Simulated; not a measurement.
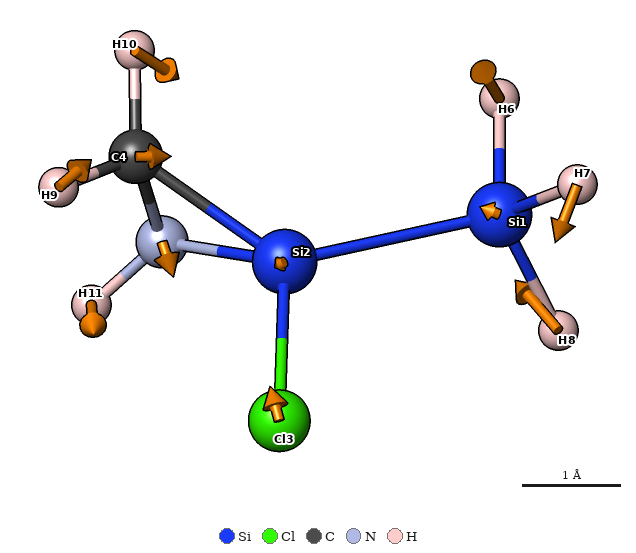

A relaxation of CH6ClNSi2. The starting structure is drawn; orange arrows show the displacements, magnified 10 times. The two geometries are superimposed by the best rigid fit.

The picture is a ball-and-stick view, seen at a tilt.

The start comes from PBE-D4/def2-SVP.

Theory: RKS PBE0-D4/def2-TZVP. (force threshold 0.005 eV/Å; at most 150 steps)

Question: What happened in the run?

Answer: The energy falls by 0.066 eV in 9 geometry steps. Largest force component: 0.76 eV/Å at the start, 0.0024 eV/Å at the end. The largest move after the best rigid fit is that of an H atom, 0.088 Å. Largest moves by element: H 0.088 Å, N 0.040 Å, Cl 0.039 Å, C 0.039 Å, Si 0.023 Å. Near-neighbour distances that change, for instance: C–Si 1.866 → 1.831 Å, Cl–Si 2.095 → 2.061 Å, N–Si 1.736 → 1.705 Å, C–H 1.110 → 1.090 Å.

Time and hardware: the PBE0-D4/def2-TZVP relaxation behind this (11 atoms in its input) took 34 s (wall time) on 4 threads of Intel Xeon Platinum 8488C. The host was shared, so the time is rough. The program was a development build.
